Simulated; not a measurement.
# Run report: C2H6ClFSi, single-point calculation

- system: C2H6ClFSi, SMILES C[Si](C)(F)Cl
- method: RKS wB97/def2-mTZVPP

The geometry comes from this level: PBE0-D4/def2-TZVP.

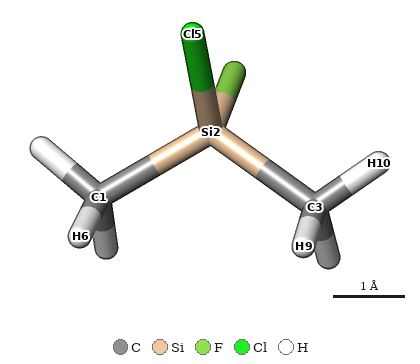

Fig. 1: The structure as given in the input (stick view, seen at a tilt; atoms are numbered from 1 in the order of the input).

## Input
```yaml
crystal:
  periodic: [true, true, true]
  atoms:
    - {symbol: C, position_ang: [-1.542887, 0.284103, 0.276294]}
    - {symbol: Si, position_ang: [0.123270, 0.337629, -0.519583]}
    - {symbol: C, position_ang: [1.396771, -0.752666, 0.256186]}
    - {symbol: F, position_ang: [-0.035570, -0.082963, -2.053337]}
    - {symbol: Cl, position_ang: [0.807111, 2.276389, -0.514495]}
    - {symbol: H, position_ang: [-1.481749, 0.601645, 1.319629]}
    - {symbol: H, position_ang: [-2.237483, 0.947615, -0.242759]}
    - {symbol: H, position_ang: [-1.947636, -0.730923, 0.247269]}
    - {symbol: H, position_ang: [1.561571, -0.471028, 1.298606]}
    - {symbol: H, position_ang: [2.347350, -0.669973, -0.274560]}
    - {symbol: H, position_ang: [1.074551, -1.796830, 0.227248]}
basis:
  gaussian: {orbitals: def2-mTZVPP}
hamiltonian: {xc: {name: wB97}}
```

Hardware: 4 threads of Arm Neoverse V2, 23 GiB of memory available, shared host.

Run as:
```bash
dft run in.yaml --threads 4 --pin off --events-out ev --progress --plain --max-ram 10444MiB
```

## What the program printed
```
Error: YAML parse error: error: line 2 column 3: crystal: missing field `lattice` (a structure is typed as `lattice` and `atoms`, a molecule's as `atoms` in Å alone, or read from a run's directory, `checkpoint`)
 --> <input>:2:3
  |
1 | crystal:
2 |   periodic: [true, true, true]
  |   ^ crystal: missing field `lattice` (a structure is typed as `lattice` and `atoms`, a molecule's as `atoms` in Å alone, or read from a run's directory, `checkpoint`)
3 |   atoms:
4 |     - {symbol: C, position_ang: [-1.542887, 0.284103, 0.276294]}
  |
```

## What the run reported

- outcome: refused by the program

A setting was made wrong on purpose: periodic. The program refused the input: “YAML parse error: error: line 2 column 3: crystal: missing field `lattice` (a structure is typed as `lattice` and `atoms`, a molecule's as `atoms` in Å alone, or read from a run's directory, `checkpoint`) --> <input>:2:3 | 1 | crystal: 2 | periodic: [true, true, true] | ^ crystal: missing field `lattice` (a structure …”

The run behind this (11 atoms in its input) lasted 0.05 s of wall time on 4 threads of Arm Neoverse V2. The machine was shared, so the time is rough. The program was a development build.
